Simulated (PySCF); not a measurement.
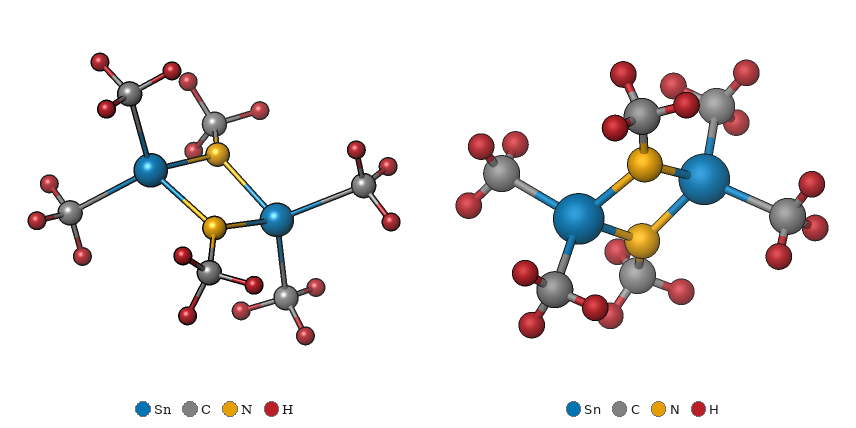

Source: calculation with PySCF.

Both panels show the same species.

Count the atoms of each element.

C₆H₁₈N₂Sn₂, 28 atoms: 6 carbon, 18 hydrogen, 2 nitrogen and 2 tin.

How many bonds of each kind are drawn?

18 C–H, 4 C–Sn, 4 N–Sn, 2 C–N. Sticks follow a distance rule.

The PBE0-D3(BJ)/def2-SVP geometry optimisation behind this (28 atoms in its input) took 7.2 min of wall time on 2 threads of Intel Xeon 6975P-C, with a peak memory of 1.7 GiB. The host was shared with other jobs, which can slow a run.
